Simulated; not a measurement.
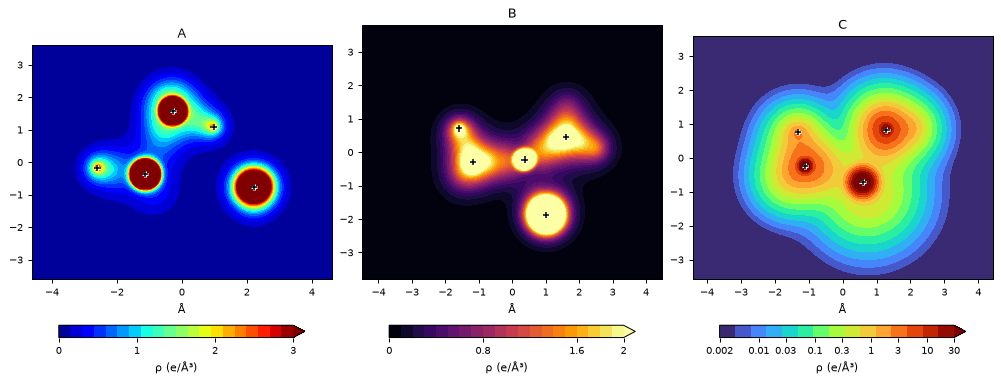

The total electron density of 3 systems, each on a plane through atoms (crosses mark nuclei in the plane).

Method: RKS PBE0-D4/def2-TZVPP.

System 1: H4SSi···H2O, the plane of atoms S2, Si1 and H5. The reactant side of a reaction path; geometry: PBE0-D4/def2-TZVP.

```xyz
9

Si    0.8367    1.0690    0.1605
S     1.5389   -0.6551    1.1900
H     0.7389    0.8511   -1.3071
H    -0.4915    1.5204    0.6532
H     1.8366    2.1338    0.4244
H    -1.3797   -1.2893   -1.3673
O    -1.4041   -1.3777   -0.4115
H     0.4857   -1.3899    0.7812
H    -2.1614   -0.8624   -0.1236
```

System 2: C2H5B···HF, the plane of atoms B1, C5 and H9. A transition-state structure; geometry: PBE0-D4/def2-TZVP.

```xyz
10

B    -0.0225    0.1450   -0.0272
F     1.5472    0.1949   -0.8721
C    -0.8281    0.4156   -1.1708
H     0.7130   -0.0908   -1.4557
C     0.2101   -0.3771    1.3974
H    -1.8580    0.0764   -1.2095
H    -0.5640    1.1153   -1.9595
H     0.7793   -1.3089    1.4179
H    -0.7464   -0.5343    1.9013
H     0.7691    0.3639    1.9783
```

System 3: H3NOSi···NH3, the plane of atoms Si1, N4 and H8. The reactant side of a reaction path; geometry: PBE0-D4/def2-TZVP.

```xyz
10

Si    0.3785    0.0133   -0.9902
O    -0.2268   -1.5428   -0.6287
H    -1.3312    0.0444    0.9104
N     1.5173    0.1585    0.3374
N    -1.1361    0.7740    0.2290
H    -0.4671   -2.0356   -1.4132
H     2.3919    0.6230    0.1529
H     1.6571   -0.6321    0.9529
H    -1.9925    1.0021   -0.2636
H    -0.7910    1.5956    0.7130
```

> Which map belongs to which system?

Panel A is system 1, H4SSi···H2O: the plane holds Si, S, H and O. O7···H8 (2.23 Å): the density falls to about 0.1 e/Å³ on the way. Panel B is system 2, C2H5B···HF: the plane holds B, F, C and H. C–B (1.42 Å): ρ is about 1.8 e/Å³ halfway. Panel C is system 3, H3NOSi···NH3: the plane holds Si, O, N and H. Si–O (1.71 Å): the density is about 1 e/Å³ at the midpoint.

Time and hardware: 3 timed runs behind this (PBE0-D4/def2-TZVPP; inputs of 9 to 10 atoms) took 1.2 to 2.5 s of wall time each, on 2 to 4 threads of Arm Neoverse V2 or Intel Xeon Platinum 8375C. Launch command of the longest: `dft run in.yaml --threads 2 --pin off --events-out ev --progress --plain --max-ram 4352MiB`. The hosts were shared, and the program was a development build.
